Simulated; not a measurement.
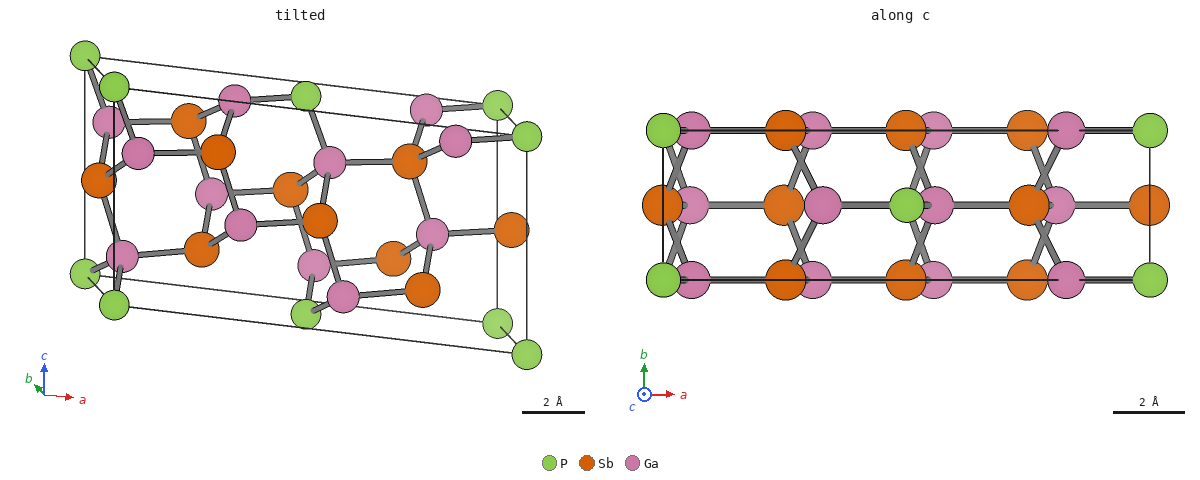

The figure gives a ball-and-stick picture of the atoms, viewed slightly off an axis and along the c axis. Thin lines show the conventional unit cell, with boundary atoms drawn in all their periodic places.

Ga4Sb3P, space group Cm (No. 8), a = 13.96 Å, b = 4.22 Å, c = 7.30 Å, α = 90.00°, β = 100.08°, γ = 90.00°.

The calculation used difference of finished runs, DFT, HSE06, plane waves, PAW, with plane-wave cutoff 420 eV.

Question: What is the electronic character?

Answer: A semiconductor at this level, with a gap of 0.47 eV.

Origin of the cell: a structure type filled with these elements by a generator (whether the compound takes this form wasn't checked). Earlier steps of the study, as a rule a relaxation of our own, may have changed the cell and positions, so they can lie some per cent off the listed ones. An electronic-structure calculation with the program was run on it.
